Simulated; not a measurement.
# Layer-resolved density of states of Sr/Fe(100)

The density of states of Sr/Fe(100), projected onto the atoms of each layer (PBEsol, 5 × 5 k-points in the plane). Symbols along the top name the layers, the dashed line is the Fermi level. The brightest or darkest 1 % of values share one colour.

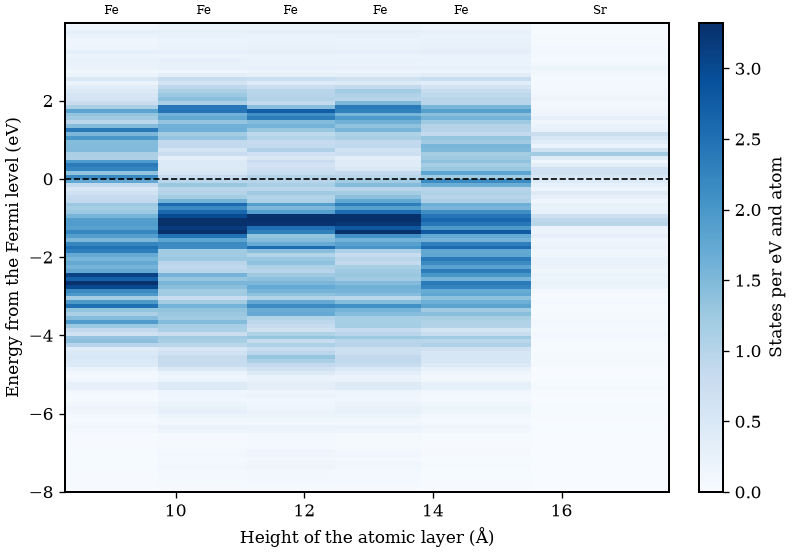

Within 1 eV of the Fermi level the Fe layer at 14.4 Å has the most states, 1.46 per eV and atom, and the Sr layer at 16.6 Å (one atom a cell, where full layers have four) the fewest, 0.42. There is one Sr atom to 32.9 Å² of surface. Sr sits on the upper face alone, in hollows; whether it would rather sit elsewhere isn't told here. The lower face is bare.

Unless a measurement is named, the values are calculated.

The run (relaxation of atoms and DOS, PBEsol, spin-polarised, SrFe20, 21 atoms, k-mesh 5×5×1, cutoff 420 eV) took 18 min on 4 threads of Arm Neoverse V1, shared host.
